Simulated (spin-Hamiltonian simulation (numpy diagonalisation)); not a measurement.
# An aluminium centre: what one parameter does to the EPR spectrum

Both are simulated powder spectra of a spin-1/2 centre with an aluminium nucleus at 9.4 GHz, from spin Hamiltonians that differ in one respect. The hyperfine coupling to ²⁷Al was multiplied by 0.60: A⊥(²⁷Al) = 444 MHz and A∥(²⁷Al) = 483 MHz before, A⊥(²⁷Al) = 266 MHz and A∥(²⁷Al) = 290 MHz after.

For spectrum 1: spin S = 1/2; g = 2.0023; A⊥(²⁷Al) = 444 MHz and A∥(²⁷Al) = 483 MHz.

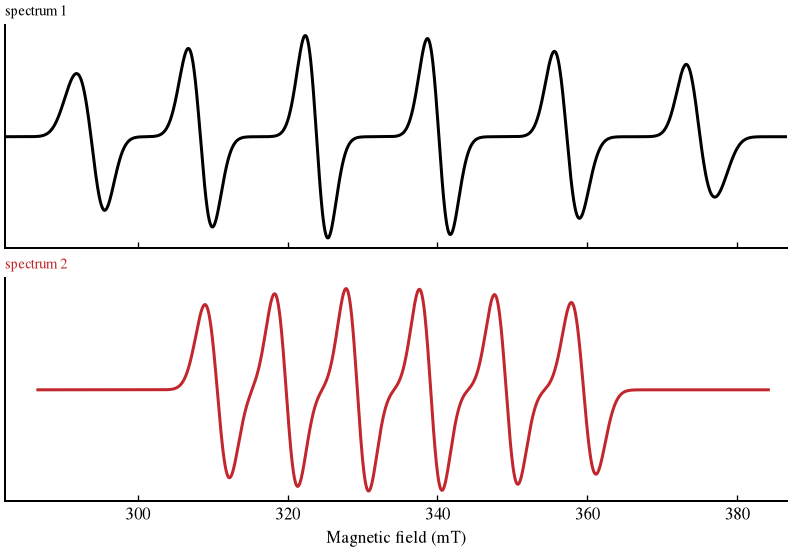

The splitting of the lines shrinks with the coupling.
